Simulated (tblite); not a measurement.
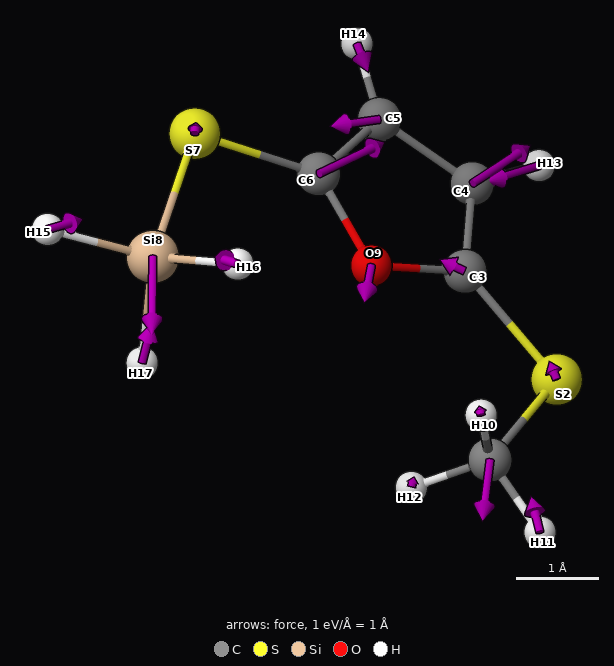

Starting geometry of C₅H₈OS₂Si with the computed forces as purple arrows. A ball-and-stick model, seen at a tilt.

Theory: GFN2-xTB geometry optimisation, gas phase in tblite. 

### What follows when this structure is relaxed?

It isn't relaxed: the largest force vector, on a C atom, is 1.18 eV/Å. The final displacements have little in common with the starting forces (cosine between the two patterns 0.11). The largest moves after the best rigid fit, 0.54 Å, are those of H atoms. Largest moves by element: H 0.54 Å, Si 0.44 Å, C 0.34 Å, S 0.21 Å, O 0.11 Å. Near-neighbour distances that change, for instance: H–Si 1.489 → 1.457 Å, C–H 1.098 → 1.069 Å, C–C 1.385 → 1.362 Å, S–Si 2.140 → 2.162 Å. Among the angles between lasting bonds that change: C–S–Si 105.6° → 96.8°, S–Si–H 109.2° → 101.4°, S–C–O 123.6° → 117.3°. Over 58 geometry steps the energy falls by 0.213 eV.

Cost: the GFN2-xTB geometry optimisation behind this (17 atoms in its input) needed 0.61 s on one thread of Arm Neoverse V1, with a peak memory of 0.18 GiB. The host was shared with other jobs, which can slow a run.
